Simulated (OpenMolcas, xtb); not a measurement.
# C2H7AlO (SMILES [CH3][Al]([CH3])[OH]): the vertical energy of the triplet above the singlet, rung by rung

C2H7AlO: 11 atoms, total charge 0, spin state singlet. As SMILES, `[CH3][Al]([CH3])[OH]`. The coordinates come from a PBE0-D4/def2-TZVP relaxation.

Each level gives the vertical energy of the triplet above the singlet (eV). The values are calculated.

```tsv
level	kind	program	value (eV)	CPU time (all runs)
GFN1-xTB	semi-empirical	xtb	5.44	-
HF/cc-pVDZ	Hartree–Fock	OpenMolcas	6.32	38 s
SVWN5/cc-pVDZ	LDA	OpenMolcas	5.53	2.9 min
BLYP/cc-pVDZ	GGA	OpenMolcas	5.48	4.4 min
r2SCAN/cc-pVDZ	meta-GGA	OpenMolcas	5.60	4.6 min
BHLYP/cc-pVDZ	global hybrid	OpenMolcas	6.27	2.9 min
```

The values span 5.44 to 6.32 eV. GFN1-xTB: no spin polarisation, so open shells miss the exchange term that lowers them. A triplet this far above the singlet is often a Rydberg-like or dissociative state; sets without diffuse functions put Rydberg states too high. The upper state's dipole differs much between rows, so they may not all be the same state. CPU times are rough (shared hosts, several kinds of processor).

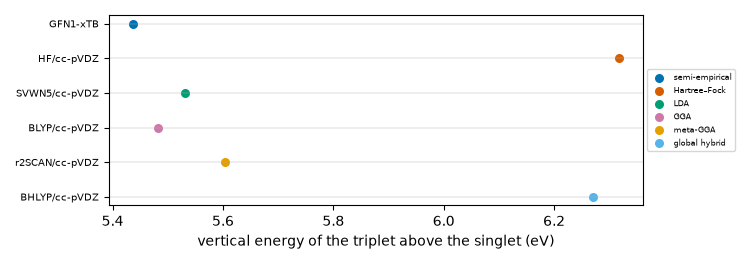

The values of the table, level by level.
